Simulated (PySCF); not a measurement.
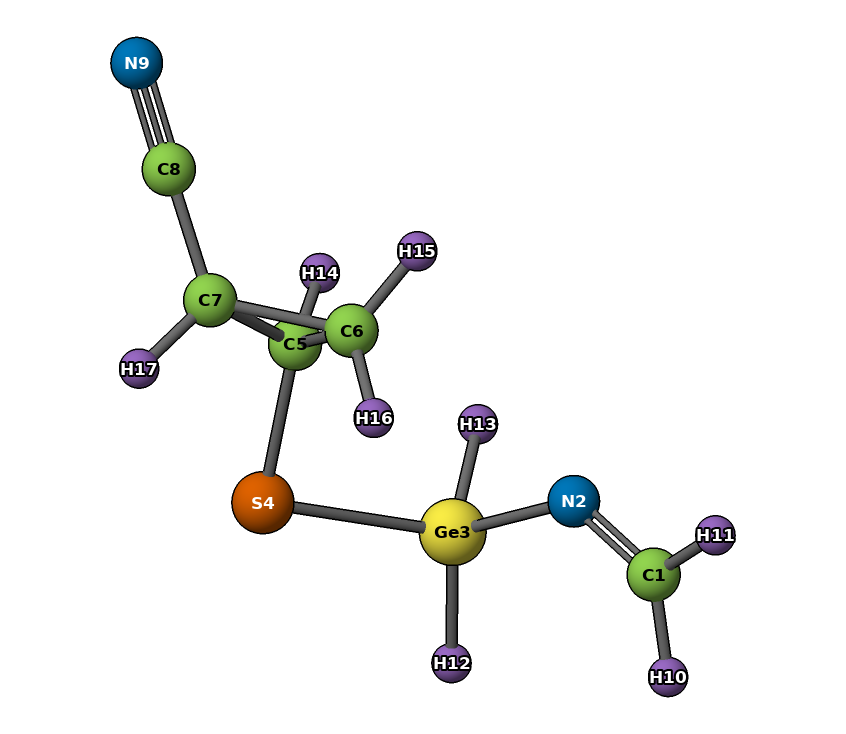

The questions are on isotropic NMR shieldings of the C atoms. Computed geometry: GFN2-xTB optimisation. No frequency run is at hand to confirm it as a minimum. Level of theory: GIAO PBE0/pcSseg-1 NMR shielding, non-relativistic, gas phase (PySCF 2.14.0).

Give the isotropic NMR shieldings of the C atoms atom by atom.

| atom | σ (ppm) |
| --- | --- |
| C1 | 13.0 |
| C5 | 160.5 |
| C6 | 161.5 |
| C7 | 180.3 |
| C8 | 61.6 |

The geometry is semi-empirical. Around Ge such bond lengths and angles can be off by a tenth of an ångström or more and by several degrees, and values that hang on the shape move with them.

The PBE0/pcSseg-1 NMR shielding run behind this (17 atoms in its input) took 60 s of wall time on one thread of Arm Neoverse V1, with a peak memory of 1.1 GiB. The host was shared, so the time is rough.
